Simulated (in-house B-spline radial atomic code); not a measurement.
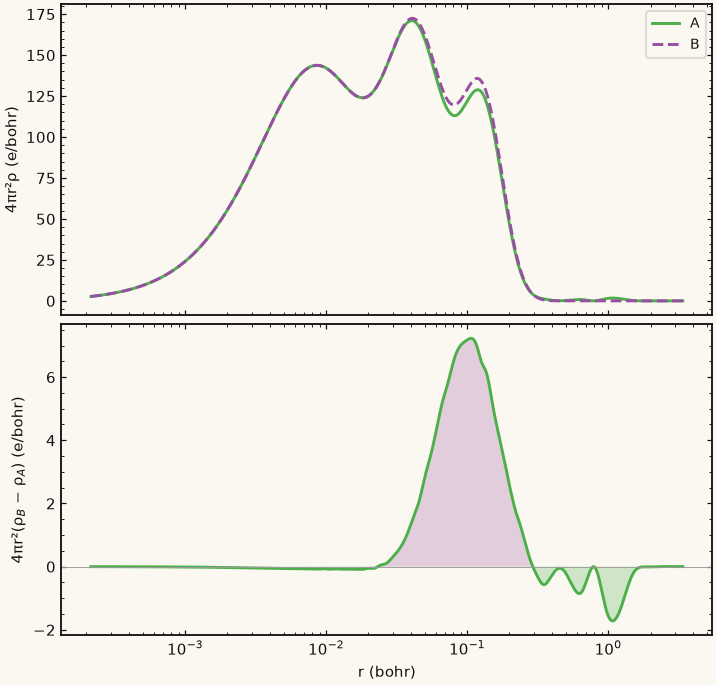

The Np⁶⁷⁺ ion was computed in two configurations: [Ar] 3d7 7f1 (3d3/2: 2, 3d5/2: 5, 7f7/2: 1); [Ar] 3d8 (3d3/2: 4, 3d5/2: 4). Level of theory: Dirac-Hartree-Fock, average of configuration, Fermi nucleus, basis-set limit. Computed with an in-house B-spline radial code.

The plot shows both radial densities and the radial density of run B less that of run A; on the logarithmic r axis, areas aren't charges.

Which run is A and which is B? Where does the charge move?

A is [Ar] 3d7 7f1 (3d3/2: 2, 3d5/2: 5, 7f7/2: 1); B is [Ar] 3d8 (3d3/2: 4, 3d5/2: 4). B holds 0.94 electrons more than A where the difference is positive (most at r = 0.11 bohr) and 0.94 electrons fewer where it is negative (most at r = 1.1 bohr), with no net change. The energy of B less that of A is −7066 eV.

Of two timed runs behind this, the shorter needed 0.38 s of wall time and the longer 0.56 s, on one thread (processor not recorded).
